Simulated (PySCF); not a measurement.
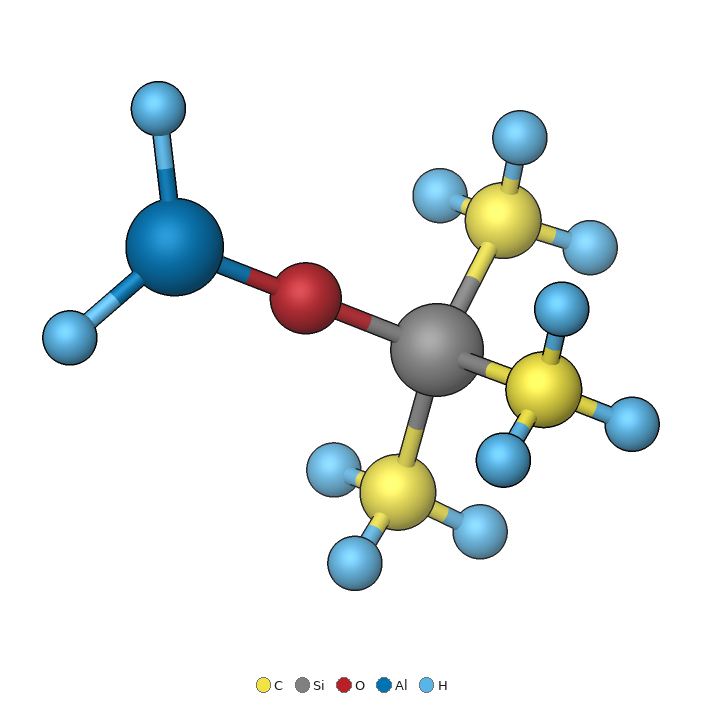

Computed geometry: GFN2-xTB optimisation. No frequency run is at hand to confirm it as a minimum. Properties computed with ωB97X-D/def2-SVPD, gas phase (PySCF 2.14.0). Excitations: vertical, linear response.

Give the HOMO energy (Kohn–Sham orbital) at this level.

−9.65 eV.

What is the HOMO–LUMO gap?

10.49 eV.

Give the dipole moment at this level.

0.84 D.

Give the lowest vertical singlet excitation at this level.

5.71 eV.

The geometry is semi-empirical. Around Al, Si such bond lengths and angles can be off by a tenth of an ångström or more and by several degrees, and values that hang on the shape move with them.

Time and hardware: the TDDFT wB97X-D/def2-SVPD run behind this (17 atoms in its input) took 37 s on one thread (processor not recorded).
